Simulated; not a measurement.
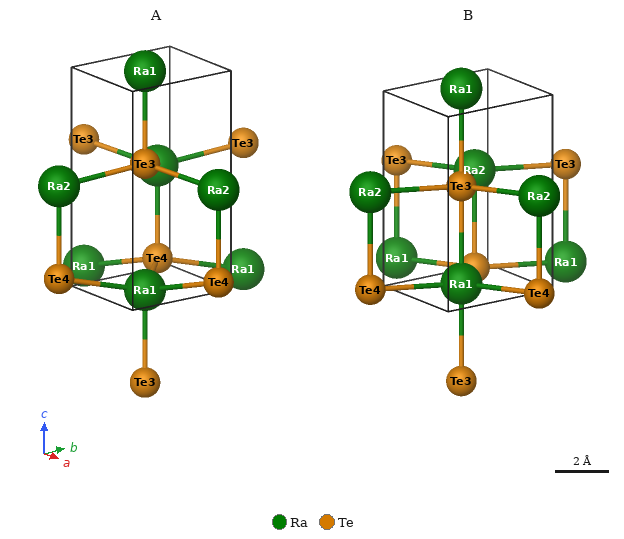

Two geometries of crystalline RaTe (built on the wurtzite type) (coarse preliminary run), drawn at one scale. One is the start of a relaxation, the other its converged end. The picture is a ball-and-stick view of the cell of the calculation, seen slightly off an axis.

The calculation used DFT PBEsol, scalar-relativistic, plane waves, PAW. Set-up: plane-wave cutoff 600 eV; k-point mesh 4 × 4 × 2; occupations gaussian; smearing width 0.05 eV; no spin polarisation; cell relaxed at fixed volume; force threshold 0.01 eV/Å; at most 40 steps.

### Which of the two is the end point?

Structure B is the relaxed one. Case: volume 67.658 Å^3/atom. Over 7 accepted moves (9 points after the start) the energy falls by 0.116 eV per cell of the calculation. The largest force component goes from 0.013 to under 0.0001 eV/Å. Pressure: −1.93 GPa at the start and −2.73 GPa at the end. The line search rejected the trial step at point 7 of the run. The SCF was repeated once at an unchanged geometry on a basis and grid sized afresh for the cell, which shifted the energy by less than 0.05 meV per cell of the calculation at most. The largest moves relative to the cell, 0.29 Å, are those of Ra1, Ra2, Te3 and Te4. Te4 goes along −c. Largest moves by element: Te 0.29 Å, Ra 0.29 Å. The drawn cell changes at constant volume: a = b 6.098 → 6.460 Å (+5.9 %), c 8.404 → 7.488 Å (−10.9 %). Some distances before and after: Ra1–Te3 4.851 → 3.744 Å, Ra1–Te3 (another image) 3.552 → 3.744 Å, Ra1–Te4 3.580 → 3.730 Å. New bonds form: Ra1–Te3 (4.85 → 3.74 Å), Ra2–Te4 (4.85 → 3.74 Å). Among the angles between lasting bonds that change: Te3–Ra1–Te4 100.5° → 90.0°, Ra1–Te4–Ra2 100.5° → 90.0°, Te4–Ra1–Te4 116.8° → 120.0°. The space group (tolerance 0.01 Å) goes from P6_3mc (No. 186) to P6_3/mmc (No. 194).

Run time: the PBEsol fixed-volume relaxation behind this (4 atoms in its input) took 72 s of wall time on 4 threads (processor not recorded). The program was a development build.
